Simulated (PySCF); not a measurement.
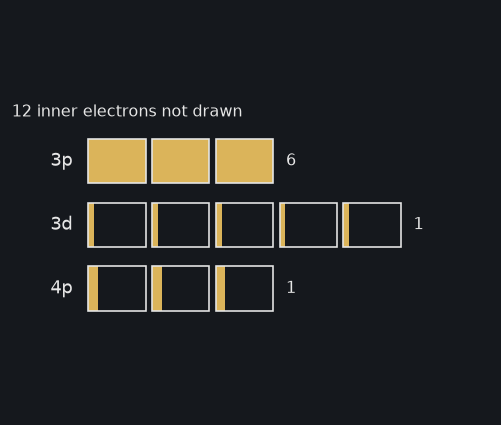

**Figure 1.** The outer shells of the nominal configuration: a box for each of the 2l + 1 orbitals, shaded by the share of the shell that is filled, with the electron count at the right.

# Sc⁺: atomic calculation

- system: Sc⁺, configuration 1s2 2s2 2p6 3s2 3p6 3d1 4p1, multiplicity 3.
- method: unrestricted r2SCAN, aug-cc-pVDZ-DK, spin-free X2C-1e, Gaussian nucleus (PySCF)

**Results in brief**

- outcome: converged
- total energy: −763.785210 hartree
- ⟨S²⟩: 2.001
- ⟨L²⟩: 8.02
- SCF iterations: 6
- hardware: 1 CPU thread, shared host
- CPU time: 1.2 s (integrals apart)

**Remarks**

The driver held the occupations shell by shell, and empty d and s levels lie below the filled 4p. This is not the ground configuration of the species. ⟨L²⟩ departs from that of the intended term, so the determinant mixes terms.

**Input file**
```python
from pyscf import gto, scf, dft, mp, cc
import basis_set_exchange as bse
mol = gto.M(atom="Sc 0 0 0", charge=1, spin=2, symmetry="D2h",
            basis=gto.basis.parse(bse.get_basis("aug-cc-pVDZ-DK", elements=["Sc"], fmt="nwchem")),
            nucmod="G")
mf = dft.UKS(mol, xc="R2SCAN").sfx2c1e()
mf.irrep_nelec = {'Ag': (3, 3), 'B1g': (1, 0), 'B1u': (3, 2), 'B2u': (2, 2), 'B3u': (2, 2)}
mf.kernel()
```

The script is an equivalent of what the driver set up; the driver started from orbitals of its own, so the log can be shorter than this script's would be, and it computed the properties (radii, ⟨L²⟩, response) afterwards. It held the occupations shell by shell, which the script's counts by irreducible representation don't always enforce.

**The program's output (extracts)**
```
damping factor = 0
level_shift factor = 0
DIIS = <class 'pyscf.scf.diis.CDIIS'>
diis_start_cycle = 1
diis_space = 10
diis_damp = 0
SCF conv_tol = 1e-09
SCF conv_tol_grad = None
number electrons alpha = 11  beta = 9
XC functionals = R2SCAN
    J. W. Furness, A. D. Kaplan, J. Ning, J. P. Perdew, and J. Sun.,  J. Phys. Chem. Lett. 11, 8208-8215 (2020)
    J. W. Furness, A. D. Kaplan, J. Ning, J. P. Perdew, and J. Sun.,  J. Phys. Chem. Lett. 11, 9248-9248 (2020)
    J. W. Furness, A. D. Kaplan, J. Ning, J. P. Perdew, and J. Sun.,  J. Phys. Chem. Lett. 11, 8208-8215 (2020)
    J. W. Furness, A. D. Kaplan, J. Ning, J. P. Perdew, and J. Sun.,  J. Phys. Chem. Lett. 11, 9248-9248 (2020)
cycle= 1 E= -763.78516998995  delta_E= -0.00341  |g|= 0.00579  |ddm|=  1.8
cycle= 2 E= -763.78520902881  delta_E= -3.9e-05  |g|= 0.00107  |ddm|= 0.0875
cycle= 3 E= -763.785210292804  delta_E= -1.26e-06  |g|= 0.000331  |ddm|= 0.0409
cycle= 4 E= -763.785210378663  delta_E= -8.59e-08  |g|= 4.33e-05  |ddm|= 0.00851
cycle= 5 E= -763.785210381107  delta_E= -2.44e-09  |g|= 2.14e-06  |ddm|= 0.00125
cycle= 6 E= -763.785210381115  delta_E= -7.96e-12  |g|= 2.27e-07  |ddm|= 4.1e-05
converged SCF energy = -763.785210381115  <S^2> = 2.000591  2S+1 = 3.000394
```

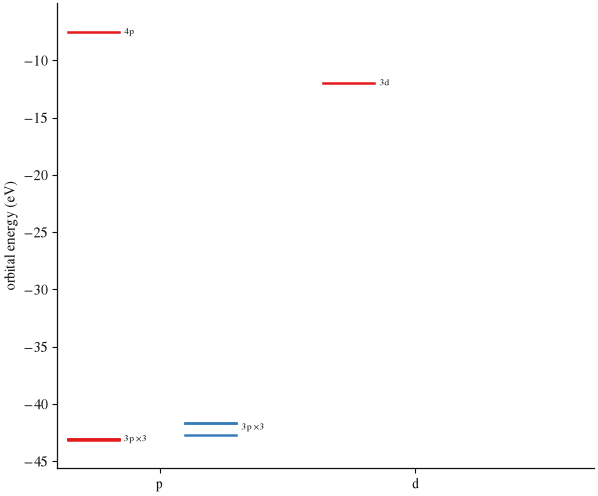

**Figure 2.** Orbital energies of the mean field, from the top down to −43.1 eV, by angular momentum, α spin at the left of each column and β at the right; ×n counts the orbitals under one label. Empty levels that the record names by l alone aren't drawn. The highest filled orbital is 4p α at −7.51 eV, the lowest empty one d α at −11.1 eV.
